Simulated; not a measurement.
# Simulated STM of Pt(110)-(1x3)-Ge, hollow site

What would an STM show on Pt(110)-(1x3)-Ge, hollow site at several biases?

Program: an electronic-structure code. Level of theory: plane-wave DFT, LDA, built-in PAW, in the first sound run; inputs show where later runs differ. Results are calculated unless marked as measured.

## (1) Starting point

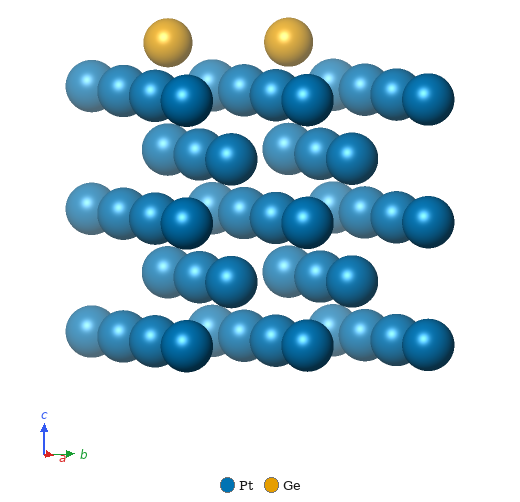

The starting structure, seen from the side, with the c axis up (platinum blue, germanium orange). 1×2×1 cells are drawn. Some periodic images of atoms are drawn too.

The cell holds 16 atoms: 15 Pt and 1 Ge. Its edges and angles: a = 11.760 Å, b = 2.772 Å, c = 23.570 Å, α = 90.0°, β = 90.0°, γ = 90.0°. Vacuum lies along c.

## (2) Relaxation

The structure is relaxed first, because levels and dipoles at a surface follow the positions of the outer atoms.

The input, input.yaml:

```yaml
crystal:
  lattice:
    - [11.76, 0.0, 0.0]
    - [0.0, 2.7718585823, 0.0]
    - [0.0, 0.0, 23.5700426489]
  atoms:
    - { symbol: Pt, position: [0.0, 0.0, 0.3606272643] }
    - { symbol: Pt, position: [0.33333333, 0.0, 0.3606272643] }
    - { symbol: Pt, position: [0.66666667, 0.0, 0.3606272643] }
    - { symbol: Pt, position: [0.16666667, 0.5, 0.4194277218] }
    - { symbol: Pt, position: [0.5, 0.5, 0.4194277218] }
    - { symbol: Pt, position: [0.83333333, 0.5, 0.4194277218] }
    - { symbol: Pt, position: [0.0, 0.0, 0.4782281793] }
    - { symbol: Pt, position: [0.33333333, 0.0, 0.4782281793] }
    - { symbol: Pt, position: [0.66666667, 0.0, 0.4782281793] }
    - { symbol: Pt, position: [0.16666667, 0.5, 0.5370286368] }
    - { symbol: Pt, position: [0.5, 0.5, 0.5370286368] }
    - { symbol: Pt, position: [0.83333333, 0.5, 0.5370286368] }
    - { symbol: Pt, position: [0.0, 0.0, 0.5958290943] }
    - { symbol: Pt, position: [0.33333333, 0.0, 0.5958290943] }
    - { symbol: Pt, position: [0.66666667, 0.0, 0.5958290943] }
    - { symbol: Ge, position: [0.1666666667, 0.5, 0.6393727357] }
kpoints:
  mp_grid: { grid: [3, 10, 1] }
hamiltonian:
  xc: lda
scf:
  occupations: { method: fermi_dirac, width: 0.1 }
  convergence: { dr2_threshold: 1.0e-08 }
efield:
  axis: 3
  dipole_correction: true
  ramp_position: 0.97
  ramp_width: 0.06
relax:
  f_tol: 0.015
  max_steps: 90
  constraints: [{ sites: [0, 1, 2, 3, 4, 5] }]
output:
  write_potential: true
  write_density: true
  volumetric_format: npy
```

Started as:

```console
$ dft run input.yaml --threads 4 --pin off --max-ram 12288MiB --backend cpu --events-out ev --progress --plain --runs-dir out
```

Numbers of over 12 decimals in the logs are rounded to 6 here.

What it wrote:

```text
Engine: dft, aarch64-unknown-linux-gnu
Pseudopotentials: kind: paw
Pseudopotential: Pt, paw, valence charge 18, recommended cutoff 420 eV (normal), Pt.paw
Pseudopotential: Ge, paw, valence charge 14, recommended cutoff 420 eV (normal), Ge.paw
Functional definition: SPW92
  exchange = slater_x
  correlation = pw_c
Crystal: 16 atoms, lattice volume = 768.314 Å³
Basis set: ecut = 420 eV, 15049 PW (Γ)
Bands: 171, of which v1, the nominal top of the filled ones, is band 142 counted from 1 (141 counted from 0)
Symmetry: 4 space group operations
Space group: Pmm2 (ITA 25), of the structure as read, at distance tolerance 9.2e-5 Å
k-points: 12 of 30
Non-local potential: Pt, projectors of the file, l = 0: 3, l = 1: 2, l = 2: 2, l = 3: 1
Non-local potential: Ge, projectors of the file, l = 0: 2, l = 1: 2, l = 2: 3, l = 3: 1
PAW form: soft (Blöchl's): semilocal exchange-correlation on the pseudo side does not see the compensation charge
PAW frozen core: Pt, regenerated for the run's functional, and the local potential with it (the file was generated under x = pbe(κ = 0.804, μ = 0.219515), c = pbe(β = 0.066725))
PAW frozen core: Ge, regenerated for the run's functional, and the local potential with it (the file was generated under x = pbe(κ = 0.804, μ = 0.219515), c = pbe(β = 0.066725))
PAW one-centre angular grid: Pt, 590 points (default); XC on 64 Gauss nodes
PAW one-centre angular grid: Ge, 590 points (default); XC on 64 Gauss nodes
Initial density: superposition of atomic densities (neutral atoms: chi_scale 0, normalization atom), corrected by the library's trained network
Initial wavefunctions: pseudopotential atomic-orbital guess
Functional: x = slater, c = lda
SCF iter   1: F=—  HF=-187882.156666 eV  |F-HF|=—  |Δ(HF+E_count)|=         —  Δρ=7.73e-3  dr2=1.81e0  ethr=1.77e-3  p=0.031 e·Å  D=7.20e-3 V/Å  ΔV_dip=-0.17 eV  dr2_dipole=3.89e-2  V_vac-E_F(+/−)=5.15/5.32 eV  ⟨swp⟩=7.2  Hψ=8514  notcnv=0  defer=112
efield: sawtooth ramp at fractional position 0.9700 (set: `efield.ramp_position`, or a place that a band, a saddle search or an elastic batch's reference lends), width 0.0600; the density the first Hamiltonian is built on has a dipole p = 0.031 e·Å; the dipole correction subtracts the counter field D = 7.20e-3 V/Å, which shifts the + side's vacuum level by -0.17 eV against the − side's; the planar-averaged density in the ramp window peaks in size at 7.3e-6 e/Å³
preconditioner: auto → LDOS  [metal: Δε(μ)=0.009 eV  Ē_g=8.433 eV  σ=0.100 eV  W_gap=0.02  n_scr=126 (ndim 8)  ℏωp=17.2 eV  f_vac=0.619  D(μ)=25.66/eV (n_scr^D=168)  β→1.0]
SCF iter   2: F=—  HF=-187882.090890 eV  |F-HF|=—  |Δ(HF+E_count)|=   6.58e-2  Δρ=4.96e-3  dr2=2.17e-1  ethr=6.36e-4  p=0.042 e·Å  D=9.89e-3 V/Å  ΔV_dip=-0.23 eV  dr2_dipole=6.06e-4  V_vac-E_F(+/−)=5.37/5.61 eV  ⟨swp⟩=2.6  Hψ=3233  notcnv=0  defer=142
SCF iter   3: F=—  HF=-187882.066784 eV  |F-HF|=—  |Δ(HF+E_count)|=   2.41e-2  Δρ=2.23e-3  dr2=1.51e-1  ethr=7.63e-5  p=0.045 e·Å  D=1.05e-2 V/Å  ΔV_dip=-0.25 eV  dr2_dipole=2.02e-3  V_vac-E_F(+/−)=5.30/5.55 eV  ⟨swp⟩=2.1  Hψ=3224  notcnv=0  defer=142
SCF iter   4: F=—  HF=-187882.053361 eV  |F-HF|=—  |Δ(HF+E_count)|=   1.34e-2  Δρ=8.94e-4  dr2=1.04e-2  ethr=5.32e-5  p=0.049 e·Å  D=1.16e-2 V/Å  ΔV_dip=-0.27 eV  dr2_dipole=1.63e-5  V_vac-E_F(+/−)=5.35/5.62 eV  ⟨swp⟩=2.0  Hψ=2704  notcnv=0  defer=142
SCF iter   5: F=—  HF=-187882.052679 eV  |F-HF|=—  |Δ(HF+E_count)|=   6.82e-4  Δρ=3.89e-4  dr2=3.62e-3  ethr=3.66e-6  p=0.051 e·Å  D=1.20e-2 V/Å  ΔV_dip=-0.28 eV  dr2_dipole=1.02e-6  V_vac-E_F(+/−)=5.34/5.63 eV  ⟨swp⟩=2.5  Hψ=3172  notcnv=0  defer=142
SCF iter   6: F=—  HF=-187882.052608 eV  |F-HF|=—  |Δ(HF+E_count)|=   7.13e-5  Δρ=1.73e-4  dr2=5.29e-4  ethr=1.27e-6  p=0.052 e·Å  D=1.22e-2 V/Å  ΔV_dip=-0.29 eV  dr2_dipole=4.47e-6  V_vac-E_F(+/−)=5.35/5.63 eV  ⟨swp⟩=1.2  Hψ=1916  notcnv=0  defer=142
SCF iter   7: F=—  HF=-187882.052627 eV  |F-HF|=—  |Δ(HF+E_count)|=   1.92e-5  Δρ=9.01e-5  dr2=1.43e-4  ethr=1.86e-7  p=0.052 e·Å  D=1.22e-2 V/Å  ΔV_dip=-0.29 eV  dr2_dipole=2.09e-7  V_vac-E_F(+/−)=5.35/5.63 eV  ⟨swp⟩=2.0  Hψ=2732  notcnv=0  defer=142
SCF iter   8: F=—  HF=-187882.052652 eV  |F-HF|=—  |Δ(HF+E_count)|=   2.48e-5  Δρ=3.28e-5  dr2=1.97e-5  ethr=5.04e-8  p=0.052 e·Å  D=1.21e-2 V/Å  ΔV_dip=-0.29 eV  dr2_dipole=5.41e-8  V_vac-E_F(+/−)=5.35/5.63 eV  ⟨swp⟩=2.0  Hψ=2755  notcnv=0  defer=142
SCF iter   9: F=—  HF=-187882.052078 eV  |F-HF|=—  |Δ(HF+E_count)|=   5.74e-4  Δρ=1.24e-5  dr2=4.15e-6  ethr=6.93e-9  p=0.052 e·Å  D=1.21e-2 V/Å  ΔV_dip=-0.29 eV  dr2_dipole=1.38e-7  V_vac-E_F(+/−)=5.35/5.63 eV  ⟨swp⟩=2.0  Hψ=2909  notcnv=0  defer=139
SCF iter  10: F=—  HF=-187882.052079 eV  |F-HF|=—  |Δ(HF+E_count)|=   1.08e-6  Δρ=7.18e-6  dr2=7.92e-7  ethr=1.46e-9  p=0.052 e·Å  D=1.21e-2 V/Å  ΔV_dip=-0.29 eV  dr2_dipole=2.90e-9  V_vac-E_F(+/−)=5.35/5.63 eV  ⟨swp⟩=2.0  Hψ=2859  notcnv=0  defer=139
SCF iter  11: F=—  HF=-187882.052080 eV  |F-HF|=—  |Δ(HF+E_count)|=   3.05e-7  Δρ=3.45e-6  dr2=2.20e-7  ethr=2.79e-10  p=0.052 e·Å  D=1.21e-2 V/Å  ΔV_dip=-0.29 eV  dr2_dipole=1.06e-9  V_vac-E_F(+/−)=5.35/5.63 eV  ⟨swp⟩=2.2  Hψ=2902  notcnv=0  defer=139
SCF iter  12: F=—  HF=-187882.052080 eV  |F-HF|=—  |Δ(HF+E_count)|=   1.48e-7  Δρ=1.61e-6  dr2=4.55e-8  ethr=7.75e-11  p=0.052 e·Å  D=1.21e-2 V/Å  ΔV_dip=-0.29 eV  dr2_dipole=2.94e-9  V_vac-E_F(+/−)=5.35/5.63 eV  ⟨swp⟩=2.3  Hψ=2637  notcnv=0  defer=139
SCF iter  13: F=—  HF=-187882.052080 eV  |F-HF|=—  |Δ(HF+E_count)|=   4.48e-8  Δρ=6.87e-7  dr2=1.16e-8  ethr=3.52e-12  p=0.052 e·Å  D=1.21e-2 V/Å  ΔV_dip=-0.29 eV  dr2_dipole=1.10e-9  V_vac-E_F(+/−)=5.35/5.63 eV  ⟨swp⟩=9.4  Hψ=13725  notcnv=0
SCF iter  14: F=-187882.052080 eV  HF=-187882.052080 eV  |F-HF|=5.82e-11  |Δ(HF+E_count)|=   5.44e-9  Δρ=2.19e-7  dr2=1.13e-9  ethr=3.52e-12  p=0.052 e·Å  D=1.21e-2 V/Å  ΔV_dip=-0.29 eV  dr2_dipole=9.95e-11  V_vac-E_F(+/−)=5.35/5.63 eV  ⟨swp⟩=8.9  Hψ=12312  notcnv=0
SCF 1 converged in 14 iterations: F = -187882.052080 eV  dr2 = 1.13e-9
  greatest PAW one-centre occupation: 1.000 electrons in one spin orbital (limit 2), on the Pt atom at site 7 (counted from 0), in its partial waves of l = 0
relax step   1: F+E_penalty+E_count = -187882.05207974 eV  Δ(F+E_penalty+E_count) = +0.000e0 eV  max|allowed force component| = 1.394e0 eV/Å  Δτ_max = 0.0000 Å  (14 SCF iters, accepted)
Initial density: handed on by an earlier stage of this run
Initial wavefunctions: those handed on with the density
iter 1 solved again at ethr=1.37e-3 eV; its pass at ethr=3.10e-3 eV (dr2=3.88e0 eV) is discarded
[...]
relax step   4: F+E_penalty+E_count = -187882.38026493 eV  Δ(F+E_penalty+E_count) = -3.981e-3 eV  max|allowed force component| = 2.835e-2 eV/Å  Δτ_max = 0.0298 Å  (10 SCF iters, accepted)
SCF iter   1: F=—  HF=-187882.381282 eV  |F-HF|=—  |Δ(HF+E_count)|=         —  Δρ=3.30e-4  dr2=1.02e-3  ethr=1.94e-6  p=0.042 e·Å  D=9.95e-3 V/Å  ΔV_dip=-0.23 eV  dr2_dipole=3.14e-7  V_vac-E_F(+/−)=5.30/5.53 eV  ⟨swp⟩=2.3  Hψ=3593  notcnv=0  defer=138
efield: sawtooth ramp at fractional position 0.9700 (set: `efield.ramp_position`, or a place that a band, a saddle search or an elastic batch's reference lends), width 0.0600; the density the first Hamiltonian is built on has a dipole p = 0.042 e·Å; the dipole correction subtracts the counter field D = 9.95e-3 V/Å, which shifts the + side's vacuum level by -0.23 eV against the − side's; the planar-averaged density in the ramp window peaks in size at 3.1e-6 e/Å³
preconditioner: auto → LDOS  [metal: Δε(μ)=0.008 eV  Ē_g=8.572 eV  σ=0.100 eV  W_gap=0.02  n_scr=126 (ndim 8)  ℏωp=17.2 eV  f_vac=0.622  D(μ)=25.28/eV (n_scr^D=164)  β→1.0]
SCF iter   2: F=—  HF=-187882.381176 eV  |F-HF|=—  |Δ(HF+E_count)|=   1.07e-4  Δρ=1.16e-4  dr2=1.69e-4  ethr=3.58e-7  p=0.043 e·Å  D=1.01e-2 V/Å  ΔV_dip=-0.24 eV  dr2_dipole=3.04e-6  V_vac-E_F(+/−)=5.30/5.53 eV  ⟨swp⟩=2.0  Hψ=3292  notcnv=0  defer=138
SCF iter   3: F=—  HF=-187882.381169 eV  |F-HF|=—  |Δ(HF+E_count)|=   6.28e-6  Δρ=6.88e-5  dr2=8.58e-5  ethr=5.95e-8  p=0.042 e·Å  D=9.96e-3 V/Å  ΔV_dip=-0.23 eV  dr2_dipole=1.18e-6  V_vac-E_F(+/−)=5.30/5.53 eV  ⟨swp⟩=2.1  Hψ=2982  notcnv=0  defer=138
SCF iter   4: F=—  HF=-187882.381154 eV  |F-HF|=—  |Δ(HF+E_count)|=   1.54e-5  Δρ=2.74e-5  dr2=1.08e-5  ethr=3.02e-8  p=0.042 e·Å  D=9.98e-3 V/Å  ΔV_dip=-0.24 eV  dr2_dipole=6.74e-7  V_vac-E_F(+/−)=5.30/5.53 eV  ⟨swp⟩=2.0  Hψ=2836  notcnv=0  defer=138
SCF iter   5: F=—  HF=-187882.380613 eV  |F-HF|=—  |Δ(HF+E_count)|=   5.41e-4  Δρ=1.03e-5  dr2=2.23e-6  ethr=3.82e-9  p=0.042 e·Å  D=9.99e-3 V/Å  ΔV_dip=-0.24 eV  dr2_dipole=1.19e-7  V_vac-E_F(+/−)=5.30/5.53 eV  ⟨swp⟩=2.0  Hψ=2891  notcnv=0  defer=138
SCF iter   6: F=—  HF=-187882.380614 eV  |F-HF|=—  |Δ(HF+E_count)|=   1.60e-6  Δρ=4.23e-6  dr2=4.54e-7  ethr=7.84e-10  p=0.042 e·Å  D=9.99e-3 V/Å  ΔV_dip=-0.24 eV  dr2_dipole=2.60e-8  V_vac-E_F(+/−)=5.30/5.53 eV  ⟨swp⟩=2.1  Hψ=3101  notcnv=0  defer=138
SCF iter   7: F=—  HF=-187882.380615 eV  |F-HF|=—  |Δ(HF+E_count)|=   3.17e-7  Δρ=1.85e-6  dr2=8.79e-8  ethr=1.60e-10  p=0.042 e·Å  D=9.99e-3 V/Å  ΔV_dip=-0.24 eV  dr2_dipole=6.08e-9  V_vac-E_F(+/−)=5.30/5.53 eV  ⟨swp⟩=2.2  Hψ=2685  notcnv=0  defer=138
SCF iter   8: F=-187882.380615 eV  HF=-187882.380615 eV  |F-HF|=6.93e-9  |Δ(HF+E_count)|=   4.09e-8  Δρ=7.02e-7  dr2=9.04e-9  ethr=3.52e-12  p=0.042 e·Å  D=9.99e-3 V/Å  ΔV_dip=-0.24 eV  dr2_dipole=3.51e-10  V_vac-E_F(+/−)=5.30/5.53 eV  ⟨swp⟩=8.5  Hψ=14607  notcnv=0
SCF 5 converged in 8 iterations: F = -187882.380615 eV  dr2 = 9.04e-9
relax step   5: F+E_penalty+E_count = -187882.38061469 eV  Δ(F+E_penalty+E_count) = -3.498e-4 eV  max|allowed force component| = 1.300e-2 eV/Å  Δτ_max = 0.0054 Å  (8 SCF iters, accepted)
NSCF: frozen V_eff on 12 k-points
the band table was solved once a step of the walk had ended and its energy, with any forces and stress, was formed, with the checks that follow a solve (9504 applications of the Hamiltonian). They found nothing against the state; the energy, forces and stress were not computed again (output.eigenvalues in the input reference)
WARN: The output density's exchange-correlation potential varies sharply where the density is thin. Do not read a vacuum level from v_tot or v_xc, or from such a field of the output density. On a cell that repeats whose density bears no net charge and no dipole along the vacuum's axis use v_es (v_loc + v_h of the components); under efield.dipole_correction with no amplitude use v_es + v_field, which holds any externa [...]
SCF converged after 8 iterations
Free energy (F): -187882.380615 eV
Harris-Foulkes:  -187882.380615 eV  (|F-HF|=6.93e-9)
Internal energy: -187881.562837 eV  (E = F + TS)
E sigma→0 (E₀):  -187881.971726 eV
Entropy (-TS):   -0.817777 eV (-51.111 meV/atom)
Fermi energy:    3.300802 eV
Dipole field:    D = 0.010007 V/Å  (p = 0.042488 e·Å, saw-weighted, corrected)
Work function:   Φ+ = 5.2982 eV   Φ− = 5.5341 eV
Levels:          The Fermi level and band energies are counted from a zero that moves with the ramp; work functions are not
--- Per-component energies (eV) ---
  E_band       = -7497.244177
  E_kinetic    = 9679.057772
  E_local      = -449183.068744  (includes V_loc(G=0)·N_el)
  E_nonlocal   = 3531.641269
  E_hartree    = 218903.210080
  E_xc         = -3968.938348
  E_vxc        = -4590.357842  (∫ρ·V_xc dr)
  E_paw        = -139607.559051  (= ΣΔE_a)
  E_vpaw       = -4741.931879  (= ΣTr[D̂ρ^β])
  E_aug_tail   = 0.002858  (compensation charges beyond the density's cutoff)
  E_efield     = 0.000213  (sawtooth field / dipole correction)
  E_vefield    = 0.994997  (∫n·V_field dr)
  E_ewald      = 172755.224746
  E_core_change = 8.866368  (= ΣΔE_core)
  E_smearing   = -0.817777  (= −TS)
  E_closure    = -0.000000  (closes the sum)
  Σ components = -187882.380615   (vs F -187882.380615, Δ=0.00e0)
--- Forces (eV/Å), atoms counted from 1 ---
  atom   1  Pt    -0.04131095     0.00000000     1.21339898
  atom   2  Pt     0.04131095     0.00000000     1.21339898
  atom   3  Pt     0.00000000     0.00000000     1.22936319
  atom   4  Pt     0.00000000     0.00000000    -1.66546657
  atom   5  Pt    -0.23894972     0.00000000    -1.00109885
  atom   6  Pt     0.23894972     0.00000000    -1.00109885
  atom   7  Pt     0.00631807     0.00000000     0.00629819
  atom   8  Pt    -0.00631807     0.00000000     0.00629819
  atom   9  Pt     0.00000000     0.00000000     0.01300286
  atom  10  Pt     0.00000000     0.00000000     0.00392290
  atom  11  Pt    -0.00392351     0.00000000    -0.00360043
  atom  12  Pt     0.00392351     0.00000000    -0.00360043
  atom  13  Pt     0.00894894     0.00000000     0.00106324
  atom  14  Pt    -0.00894894     0.00000000     0.00106324
  atom  15  Pt     0.00000000     0.00000000    -0.00857456
  atom  16  Ge     0.00000000     0.00000000    -0.00455977
  max |Σ_I F_I| component: 1.90e-4 eV/Å
--- Band table (eV; the first three rows and the last of 12) ---
  k-point 0: bands = [... 138 lower, 2.9165, 2.9555, 2.9765, 3.1059, 3.1536, 3.2180, 3.2451, 3.3145, ... 25 higher]
  k-point 1: bands = [... 138 lower, 2.8403, 2.9133, 2.9588, 2.9690, 3.1488, 3.1618, 3.2768, 3.2786, ... 25 higher]
  k-point 2: bands = [... 138 lower, 2.7595, 2.7931, 2.9454, 2.9940, 3.1612, 3.2358, 3.4572, 3.5686, ... 25 higher]
  k-point 11: bands = [... 138 lower, 3.5058, 3.5462, 3.6323, 3.9062, 4.1449, 5.1285, 5.1491, 5.2768, ... 25 higher]
--- Relaxed structure (5 steps of the walk, 5 accepted, 0 SCFs on fresh bases) ---
  F+E_penalty+E_count = -187882.38061469 eV   max|allowed force component| = 1.300e-2 eV/Å
  atoms:
    - { symbol: Pt, position: [1.6666666657894067e-9, 0.0, 0.360627] }
    - { symbol: Pt, position: [0.333333, 0.0, 0.360627] }
    - { symbol: Pt, position: [0.666667, 0.0, 0.360627] }
    - { symbol: Pt, position: [0.166667, 0.500000, 0.4194277218] }
    - { symbol: Pt, position: [0.500000, 0.500000, 0.4194277218] }
    - { symbol: Pt, position: [0.833333, 0.500000, 0.4194277218] }
    - { symbol: Pt, position: [-0.00300696, 0.0, 0.476962] }
    - { symbol: Pt, position: [0.336340, 0.0, 0.476962] }
    - { symbol: Pt, position: [0.666667, 0.0, 0.474293] }
    - { symbol: Pt, position: [0.166667, 0.500000, 0.532533] }
    - { symbol: Pt, position: [0.495395, 0.500000, 0.541170] }
    - { symbol: Pt, position: [0.837939, 0.500000, 0.541170] }
    - { symbol: Pt, position: [0.00622263, 0.0, 0.594587] }
    - { symbol: Pt, position: [0.327111, 0.0, 0.594587] }
    - { symbol: Pt, position: [0.666667, 0.0, 0.584638] }
    - { symbol: Ge, position: [0.166667, 0.500000, 0.639709] }
```

It took 5.1 min on 4 threads of Arm Neoverse V1, shared host; peak memory 2.9 GiB.

Relaxation path:

| step | energy less that of the first step (eV) | largest force component (eV/Å) |
| --- | --- | --- |
| 1 | 0.0000 | 1.3942 |
| 2 | -0.2687 | 0.6955 |
| 3 | -0.3242 | 0.1162 |
| 4 | -0.3282 | 0.0284 |
| 5 | -0.3285 | 0.0130 |

Forces are held to the 4 operations that the run works with; a distortion that breaks them can't arise in this run.

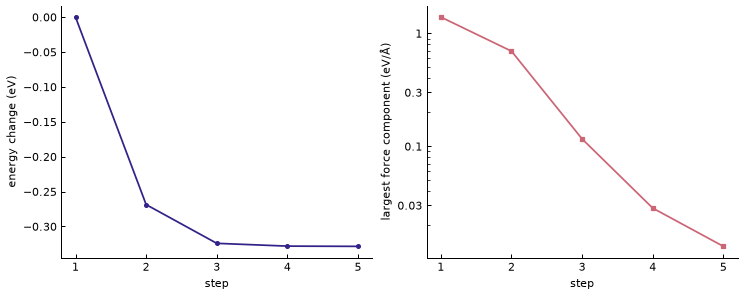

Energy and largest force along the relaxation.

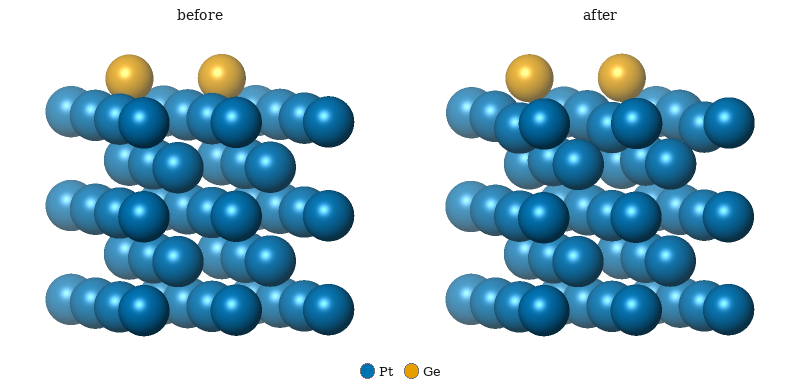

Before and after, at one scale.

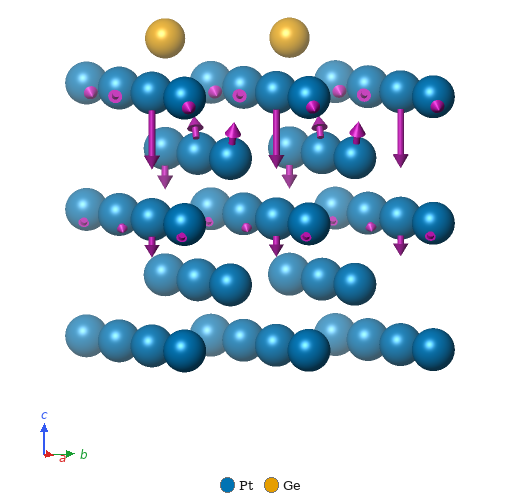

Displacements in the relaxation, exaggerated; the longest in the cell stands for 0.26 Å. 1×2×1 cells are drawn. Some periodic images of atoms are drawn too.

The atoms that moved most (Å):

| atom | dx | dy | dz | length |
| --- | --- | --- | --- | --- |
| Pt15 | 0.000 | 0.000 | -0.264 | 0.264 |
| Pt12 | 0.054 | 0.000 | 0.098 | 0.112 |
| Pt11 | -0.054 | 0.000 | 0.098 | 0.112 |
| Pt10 | 0.000 | 0.000 | -0.106 | 0.106 |
| Pt9 | 0.000 | 0.000 | -0.093 | 0.093 |
| Pt13 | 0.073 | 0.000 | -0.029 | 0.079 |
| Pt14 | -0.073 | 0.000 | -0.029 | 0.079 |
| Pt8 | 0.035 | 0.000 | -0.030 | 0.046 |

This step gave:

```yaml
energy_at_zero_smearing: -187881.9717 eV
work_function_upper_face: 5.298 eV
work_function_lower_face: 5.534 eV
dipole_along_the_normal: 0.04249 e·Å
step_between_the_vacuum_levels: -0.2359 eV
```

The relaxation took 5 steps and lowered the energy by 0.33 eV; the largest force on the free atoms ends at 0.013 eV/Å.

The work function of the upper face is 5.30 eV.

(Part 1 of 3 ends here.)

[Logs are printed without paths, hosts, clocks, repeated set-up lines and the standing remarks that a program may print on its own settings, such as how far it seeks lower states.]

[Hosts, paths, dates, database ids (printed as entryN), source tags and the programs' standing remarks are cut or masked in the printed files.]
